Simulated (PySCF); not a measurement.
# C6H10N4Si (SMILES C[Si](C)(C)c1[nH]nnc1C#N): what the fields show

```yaml
atoms:
  - { symbol: C, position_ang: [-1.5064, 1.5547, 0.9437] }
  - { symbol: Si, position_ang: [-0.7143, 0.0058, 0.1632] }
  - { symbol: C, position_ang: [-1.4425, -0.3845, -1.5488] }
  - { symbol: C, position_ang: [-0.7951, -1.4998, 1.3206] }
  - { symbol: C, position_ang: [1.1136, 0.4172, -0.0905] }
  - { symbol: N, position_ang: [1.7372, 1.5743, 0.2190] }
  - { symbol: N, position_ang: [3.0331, 1.5300, -0.0898] }
  - { symbol: N, position_ang: [3.2927, 0.3939, -0.5898] }
  - { symbol: C, position_ang: [2.1552, -0.3454, -0.6211] }
  - { symbol: C, position_ang: [2.0768, -1.6563, -1.1124] }
  - { symbol: N, position_ang: [1.9726, -2.7290, -1.5040] }
  - { symbol: H, position_ang: [-1.4199, 2.4253, 0.2992] }
  - { symbol: H, position_ang: [-1.0590, 1.8021, 1.9026] }
  - { symbol: H, position_ang: [-2.5646, 1.3902, 1.1180] }
  - { symbol: H, position_ang: [-1.3401, 0.4509, -2.2359] }
  - { symbol: H, position_ang: [-0.9384, -1.2388, -1.9919] }
  - { symbol: H, position_ang: [-2.4988, -0.6255, -1.4795] }
  - { symbol: H, position_ang: [-0.3223, -1.3044, 2.2790] }
  - { symbol: H, position_ang: [-1.8234, -1.7891, 1.5146] }
  - { symbol: H, position_ang: [-0.2916, -2.3523, 0.8734] }
  - { symbol: H, position_ang: [1.3264, 2.3976, 0.6302] }
```

Geometry: GFN2-xTB.

Level of theory: PBE0/pcSseg-1, SCF density, gas phase, non-relativistic in PySCF.

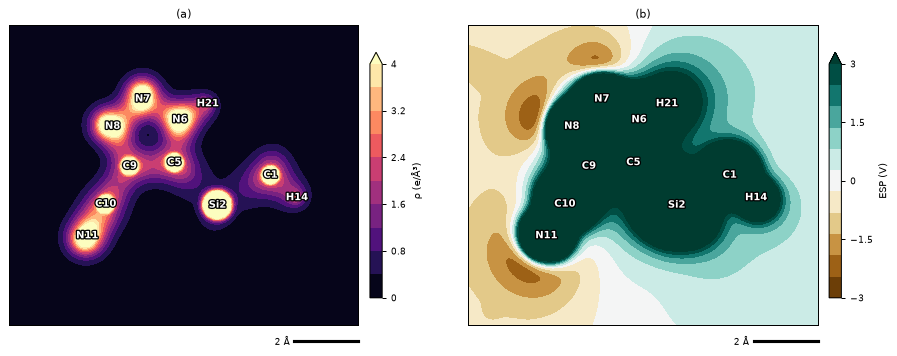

Figure 1. (a) total electron density; (b) molecular electrostatic potential on the plane of atoms C5, N6 and H21.

> Describe what can be read from this map.

- The plane passes through C, Si, N and H nuclei.
- C–N (1.15 Å): the density is about 3.6 e/Å³ at the midpoint.
- N–N (1.27 Å): ρ is about 3 e/Å³ halfway.
- C–C (1.40 Å): ρ at the midpoint is about 2.1 e/Å³.
- C–Si (1.89 Å): the density is about 0.91 e/Å³ at the midpoint.
- N–H (1.01 Å): the density is about 3 e/Å³ at the midpoint.
- In this plane, outside the dense part of the molecule, the potential is most negative (−2.4 V) near N8.

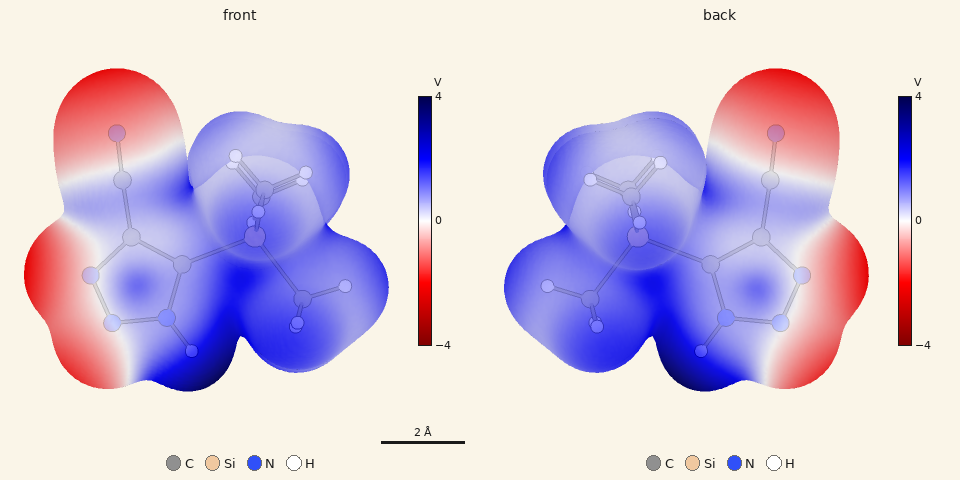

Figure 2. The molecular electrostatic potential painted on the density surface at 0.004 e/bohr³, seen from the front and from behind; red is negative and blue positive.

> Describe the electrostatic potential map.

The most negative region (about −2.0 V, or −46 kcal/mol for a unit charge) lies over N8 and N11, the most positive (about +3.7 V, or +85 kcal/mol for a unit charge) over H21.

> What dipole moment does the calculation give?

Its dipole moment is 6.99 D.

Timing: the PBE0/pcSseg-1 NMR shielding run behind this (21 atoms in its input) needed 69 s (wall time) on one thread of Arm Neoverse V2, with a peak memory of 1.1 GiB. The host was shared with other jobs.
